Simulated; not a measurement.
# Calculations on AsIr

## 1. Relaxation

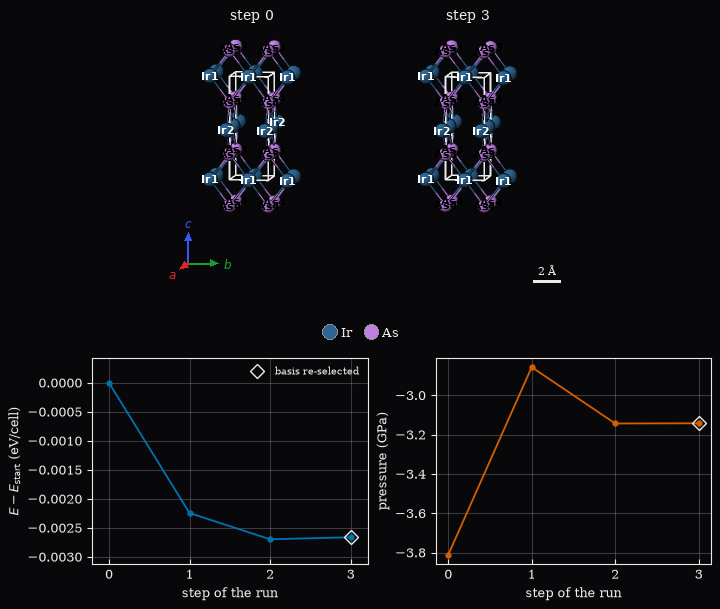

First and last geometry of a relaxation of crystalline AsIr (built on the PtS type), with the history of the run. A ball-and-stick model of the cell of the calculation, seen from a free direction.

Case: volume × 1.020.

Level of theory: DFT PBEsol, scalar-relativistic, plane waves, PAW. Settings: plane-wave cutoff 420 eV; k-point mesh 8 × 8 × 8; occupations gaussian; smearing width 0.05 eV; no spin polarisation; cell relaxed at fixed volume; force threshold 0.01 eV/Å; at most 40 steps.

### Did the run converge, and what did it change?

It converged. No atom moves by more than 0.005 Å relative to the cell. The drawn cell changes at constant volume: a = b 2.936 → 2.944 Å (+0.3 %), c 7.806 → 7.763 Å (−0.5 %). Among the contacts that change: Ir1–As3 2.442 → 2.436 Å. The space group stays P4_2/mmc (No. 131). After 2 accepted moves (3 points after the start) the energy has fallen by 2.7 meV per cell of the calculation. All forces vanish by symmetry, so only the cell relaxes. The pressure goes from −3.81 to −3.14 GPa. At 1 point the geometry stayed and the basis and grid were re-selected for the new cell (energy shift of less than 0.05 meV per cell of the calculation at most each time). Cost: 19 s on 4 threads of Arm Neoverse N1, on a shared host, peak memory 0.51 GiB.

## 2. Relaxation

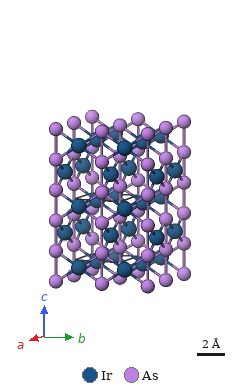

A crystal of AsIr (built on the PtS type), before the relaxation. Style: ball-and-stick. Shown: the cell of the calculation, repeated 2 × 2 × 2 with one cell outlined, slightly off an axis.

Method: DFT PBEsol, scalar-relativistic, plane waves, PAW.

The input:
```yaml
crystal:
  lattice:
    - [3.6932776702, 0.0, 0.0]
    - [0.0, 3.6932776702, 0.0]
    - [0.0, 0.0, 4.5981393543]
  atoms:
    - { symbol: Ir, position: [0.0, 0.5, 0.0] }
    - { symbol: Ir, position: [0.5, 0.0, 0.5] }
    - { symbol: As, position: [0.0, 0.0, 0.25] }
    - { symbol: As, position: [0.0, 0.0, 0.75] }
basis:
  ecutwfc: 420
  ecutrho_ratio: 4
kpoints:
  mp_grid: { grid: [8, 8, 8] }
hamiltonian:
  xc: pbesol
scf:
  occupations: { method: gaussian, width: 0.05 }
output:
  forces: true
  stress: true
  eigenvalues: true
relax:
  f_tol: 0.01
  max_steps: 60
  cell: { stress_tol: 0.04 }
```

Launched with:
```bash
dft run input.yaml --threads 4 --pin off --max-ram 4096MiB --backend cpu --events-out ev --progress --plain --runs-dir out
```

Question: Predict the outcome.

Answer: No atom moves by more than 0.005 Å relative to the cell. Cell: a = b 3.693 → 2.916 Å (−21.0 %), c 4.598 → 7.754 Å (+68.6 %). Volume +5.1 %. Among the contacts that change: As3–As4 2.299 → 3.877 Å, As3–As3 3.693 → 2.916 Å, Ir1–As3 2.175 → 2.426 Å. Near contacts open: As3–As4 (2.30 → 3.88 Å). Bond angles that change, for instance: As3–Ir1–As4 63.8° → 106.1°, As3–Ir1–As3 116.2° → 73.9°, Ir1–As3–Ir1 116.2° → 73.9°. The space group stays P4_2/mmc (No. 131). The energy falls by 2052 meV per atom in 22 accepted moves (25 points after the start). All forces vanish by symmetry, so only the cell relaxes. Pressure: 86.38 GPa at the start and 0.00 GPa at the end. The SCF was repeated 3 times at an unchanged geometry on a basis and grid sized afresh for the cell, which shifted the energy by 106 meV per atom at most. Cost: 2.5 min on 4 threads of Arm Neoverse N1 (shared host), peak memory 0.54 GiB.

History of the run:

```csv
step,"E − E(0), meV/atom","pressure, GPa","volume, Å³/atom",note
0,0.00,86.38,15.680,
1,-823.45,37.60,17.884,
2,-1116.17,15.61,19.547,
3,-1216.68,4.59,20.678,
4,-1256.60,2.31,20.755,
5,-1286.65,0.29,20.574,
6,-1298.44,-1.61,20.155,
7,-1299.22,-0.49,20.037,
8,-1299.35,0.00,19.961,
9,-1404.88,6.49,19.961,"same geometry, new basis"
10,-1476.74,7.06,19.513,
11,-1550.88,3.10,19.619,
12,-1629.19,1.43,19.335,
13,-1714.54,0.79,18.830,
14,-1816.27,0.07,18.181,
15,-1928.07,-0.12,17.381,
16,-1994.28,2.56,16.363,
17,-1995.65,-2.60,16.561,
18,-1997.29,0.21,16.408,
19,-1997.31,0.00,16.416,
20,-2041.78,3.63,16.416,"same geometry, new basis"
21,-2051.49,0.77,16.488,
22,-2052.38,0.27,16.456,
23,-2052.40,-0.04,16.490,
24,-2052.40,0.00,16.486,
25,-2052.43,0.00,16.486,"same geometry, new basis"
```

Final geometry:

```
CELL_PARAMETERS angstrom
2.91620 0.00000 0.00000
0.00000 2.91620 0.00000
0.00000 0.00000 7.75431
ATOMIC_POSITIONS crystal
Ir 0.00000 0.50000 0.00000
Ir 0.50000 0.00000 0.50000
As 0.00000 0.00000 0.25000
As 0.00000 0.00000 0.75000
```

After the run, drawn alike:

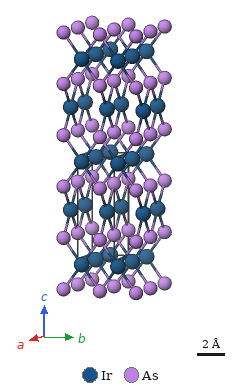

## 3. Distortion

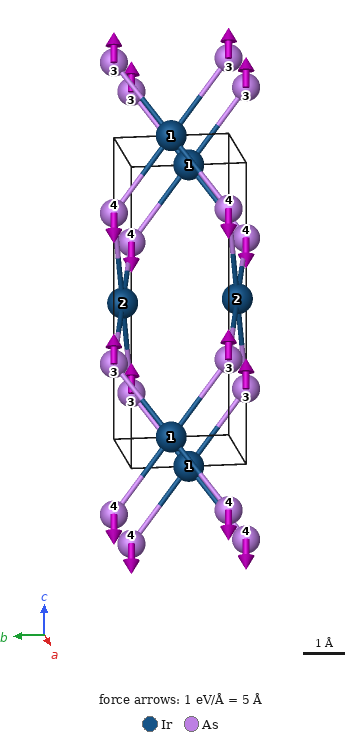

A changed version of a crystal of AsIr (built on the PtS type), with the computed forces as purple arrows. Besides, the cell is strained by −1.0 % along b and none across it (volume −1.0 %). The picture is a ball-and-stick view of the cell of the calculation, seen from a free direction.

All numbers below come from an electronic-structure code, DFT PBEsol, scalar-relativistic, plane waves, PAW. (plane-wave cutoff 420 eV; k-point mesh 8 × 8 × 8; occupations gaussian; smearing width 0.05 eV; no spin polarisation)

Question: How do the forces relate to the distortion?

Answer: The atoms keep their fractional coordinates. No relaxation follows. Energy change: +1.6 meV per atom. The pressure goes from 0.0 to 1.7 GPa. The principal stresses (compression positive) are 3.1 GPa along b, 1.4 GPa along c, 0.5 GPa along a. The largest forces, 0.16 eV/Å, act on As3 and As4; on As3 it points along +c. Some distances before and after: As–Ir 2.426 → 2.417 to 2.426 Å. The space group (tolerance 0.01 Å) goes from P4_2/mmc (No. 131) to Pmmm (No. 47).
